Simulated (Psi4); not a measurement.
**CH3NO (formaldoxime) at HF/def2-QZVPP (density fitting, sweep point 12)**

What is the vertical singlet–triplet gap of CH3NO (formaldoxime) at HF/def2-QZVPP (density fitting, sweep point 12)? Input form: a Python script.

The results are computed with Psi4 1.11.

## (1) The system as given

CH3NO has 6 atoms, charge 0, and is taken as a singlet. As SMILES, `C=NO`. The shape is that of a PBE0-D4/def2-TZVP optimisation. This is one conformer, not always the lowest.

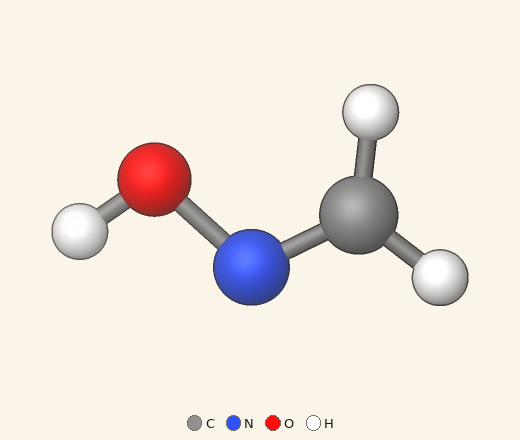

The structure, seen from a chosen angle (carbon grey, nitrogen blue, oxygen red, hydrogen white).

## (2) A single-point energy at HF/def2-QZVPP (density fitting, sweep point 12)

run.py reads:

```python
import psi4

psi4.set_memory('1600 MB')
psi4.set_num_threads(1)
psi4.set_output_file('run.log', False)

mol = psi4.geometry("""
0 1
C     -1.21218372     0.51978807    -1.00060998
N     -0.11408277    -1.11191485     0.35141347
O      2.06375100    -0.17787992     1.43212894
H     -2.94383425    -0.06939074    -1.91880901
H     -0.48499821     2.42869491    -1.25281283
H      2.69132905    -1.58931636     2.38867051
units au
symmetry c1
""")

psi4.set_options({
    'basis': 'def2-QZVPP',
    'puream': True,
    'scf_type': 'df',
})

energy_value = psi4.energy('hf')
print(f'total energy {energy_value:.8f} hartree = {energy_value * 27.211386:.5f} eV')
for k, v in sorted(psi4.core.scalar_variables().items()):
    print(f'{k:45s} {v:18.10f}')
```

Run with:

```bash
python run.py
```

run.log:

```text
[...]
  Running in c1 symmetry.
[...]
  Nuclear repulsion =   71.337756230480039
[...]
  Multiplicity = 1
[...]
  Nalpha       = 12
  Nbeta        = 12
[...]
    Number of basis functions: 261
[...]
   @DF-RHF iter   1:  -168.85844242282900   -7.76601e-01   1.40143e-03 DIIS/ADIIS
[...]
   @DF-RHF iter   8:  -168.92707940913584   -1.85257e-07   8.02502e-07 DIIS
[...]
    Orbital Energies [Eh]
    ---------------------
    Doubly Occupied:
       1A    -20.602007     2A    -15.632490     3A    -11.271292
       4A     -1.441143     5A     -1.159951     6A     -0.828673
       7A     -0.729795     8A     -0.660960     9A     -0.603257
      10A     -0.594101    11A     -0.449812    12A     -0.405495
[...]
  @DF-RHF Final Energy:  -168.92707940913584
   => Energetics <=
    Nuclear Repulsion Energy =             71.3377562304800392
    One-Electron Energy =                -371.7720773810738137
    Two-Electron Energy =                 131.5072417414579036
    Total Energy =                       -168.9270794091358425
[...]
 Multipole Moments:
 ------------------------------------------------------------------------------------
     Multipole            Electronic (a.u.)      Nuclear  (a.u.)        Total (a.u.)
 ------------------------------------------------------------------------------------
 L = 1.  Multiply by 2.5417464519 to convert [e a0] to [Debye]
 Dipole X            :          0.7675326           -0.8937618           -0.1262292
 Dipole Y            :         -0.6446260            0.7604033            0.1157773
 Dipole Z            :          0.7546733           -0.8825308           -0.1278575
 Magnitude           :                                                    0.2137422
[...]
```

Standard output:

```text
total energy -168.92707941 hartree = -4596.73996 eV
CURRENT ENERGY                                   -168.9270794091
CURRENT REFERENCE ENERGY                         -168.9270794091
DD SOLVATION ENERGY                                 0.0000000000
HF KINETIC ENERGY                                 168.7306558606
HF POTENTIAL ENERGY                              -337.6577352697
HF TOTAL ENERGY                                  -168.9270794091
HF VIRIAL RATIO                                     2.0011641248
NUCLEAR REPULSION ENERGY                           71.3377562305
ONE-ELECTRON ENERGY                              -371.7720773811
PCM POLARIZATION ENERGY                             0.0000000000
PE ENERGY                                           0.0000000000
SCF ITERATION ENERGY                             -168.9270794091
SCF ITERATIONS                                      8.0000000000
SCF TOTAL ENERGY                                 -168.9270794091
TWO-ELECTRON ENERGY                               131.5072417415
```

It took 4.8 s on 1 thread of Intel Xeon at 2.70GHz, shared host; peak memory 0.38 GiB.

## (3) The triplet, same level

run.py reads:

```python
import psi4

psi4.set_memory('1600 MB')
psi4.set_num_threads(1)
psi4.set_output_file('output.dat', False)

molecule = psi4.geometry("""
0 3
C     -1.21218372     0.51978807    -1.00060998
N     -0.11408277    -1.11191485     0.35141347
O      2.06375100    -0.17787992     1.43212894
H     -2.94383425    -0.06939074    -1.91880901
H     -0.48499821     2.42869491    -1.25281283
H      2.69132905    -1.58931636     2.38867051
units au
symmetry c1
""")

options = {'basis': 'def2-QZVPP', 'reference': 'uhf', 'puream': True, 'scf_type': 'df', 'maxiter': 100}
psi4.set_options(options)

e = psi4.energy('scf', molecule=molecule)
print('E =', round(e, 9))
```

Run with:

```bash
python run.py
```

output.dat:

```text
[...]
  Running in c1 symmetry.
[...]
  Nuclear repulsion =   71.337756230480039
[...]
  Multiplicity = 3
[...]
  Nalpha       = 13
  Nbeta        = 11
[...]
    Number of basis functions: 261
[...]
   @DF-UHF iter   1:  -168.65218445651902   -5.70343e-01   1.64240e-03 ADIIS/DIIS
[...]
   @DF-UHF iter  11:  -168.76769741483326   -1.61792e-07   4.21239e-07 DIIS
[...]
   @S^2 Observed:                2.023019540E+00
[...]
    Orbital Energies [Eh]
    ---------------------
    Alpha Occupied:
       1A    -20.640980     2A    -15.675782     3A    -11.225984
       4A     -1.487510     5A     -1.203650     6A     -0.876782
       7A     -0.780815     8A     -0.686238     9A     -0.684804
      10A     -0.603757    11A     -0.532077    12A     -0.499041
      13A     -0.252283
    Alpha Virtual:
      14A      0.096061    15A      0.139056    16A      0.173564
      17A      0.187523    18A      0.231174    19A      0.247411
      20A      0.292054    21A      0.319700    22A      0.330275
      23A      0.351468    24A      0.404383    25A      0.404611
[...]
  @DF-UHF Final Energy:  -168.76769741483326
   => Energetics <=
    Nuclear Repulsion Energy =             71.3377562304800392
    One-Electron Energy =                -371.3593658014444827
    Two-Electron Energy =                 131.2539121561311504
    Total Energy =                       -168.7676974148332647
  UHF NO Occupations:
  HONO-2 :   11  A 1.9940888
  HONO-1 :   12  A 1.0000000
[...]
 Multipole Moments:
 ------------------------------------------------------------------------------------
     Multipole            Electronic (a.u.)      Nuclear  (a.u.)        Total (a.u.)
 ------------------------------------------------------------------------------------
 L = 1.  Multiply by 2.5417464519 to convert [e a0] to [Debye]
 Dipole X            :          1.1821695           -0.8937618            0.2884077
 Dipole Y            :         -1.3632268            0.7604033           -0.6028235
 Dipole Z            :          1.3045697           -0.8825308            0.4220388
 Magnitude           :                                                    0.7903746
[...]
```

Standard output:

```text
E = -168.767697415
```

Run time: 6.3 s. Hardware: 1 thread of Intel Xeon at 2.70GHz, shared host; peak memory 0.39 GiB.

## (4) Results

At HF/def2-QZVPP (density fitting, sweep point 12):

| quantity | value |
| --- | --- |
| singlet: total energy | -168.92708 Eh |
| singlet: dipole moment | 0.54 D |
| singlet: HOMO energy | -11.03 eV |
| singlet: LUMO energy | 3.11 eV |
| singlet: HOMO–LUMO gap | 14.15 eV |
| triplet: total energy | -168.76770 Eh |
| triplet: dipole moment | 2.01 D |
| triplet: HOMO energy (highest over α and β) | -6.86 eV |
| triplet: LUMO energy (lowest over α and β) | 0.30 eV |
| triplet: ⟨S²⟩ | 2.023 |
| vertical energy of the triplet above the singlet | 4.337 eV |

**Reading.** At this shape the triplet lies 4.34 eV (418 kJ/mol) above the singlet.
